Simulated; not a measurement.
# Layer-resolved density of states of S/Ag(100)

The density of states of S/Ag(100), projected onto the atoms of each layer (PBE, 6 × 6 k-points in the plane). Symbols along the top name the layers, the dashed line is the Fermi level. The brightest or darkest 1 % of values share one colour.

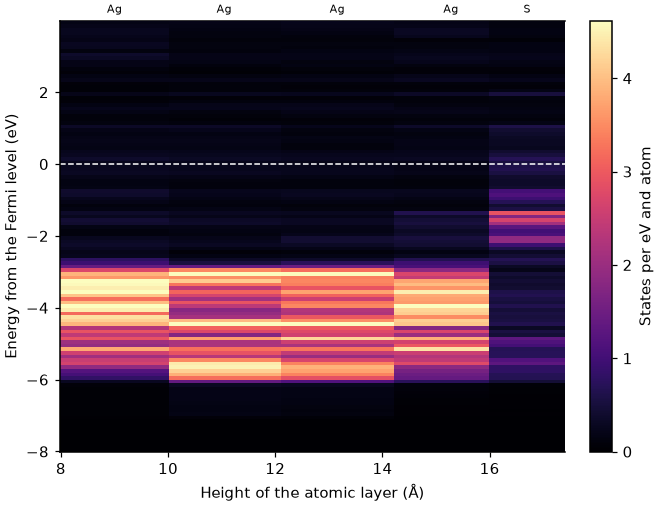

The filled S states in this window gather around −1.7 eV: 42 % of them lie within 0.75 eV of it. Within 1 eV of the Fermi level the S layer at 16.7 Å (one atom a cell, where full layers have four) has the most states, 0.52 per eV and atom, and the Ag layers at 13.2 and 15.3 Å the fewest, 0.18. There is one S atom to 33.5 Å² of surface. S sits on the upper face alone, in hollows; whether it would rather sit elsewhere isn't told here. The lower face is bare.

Values given without a source come from calculations.

Measured cost: 48 s on 4 threads of AMD EPYC 9R45 (Zen 5), shared host (relaxation of atoms and DOS, PBE, Ag16S, 17 atoms, k-mesh 6×6×1, cutoff 420 eV).
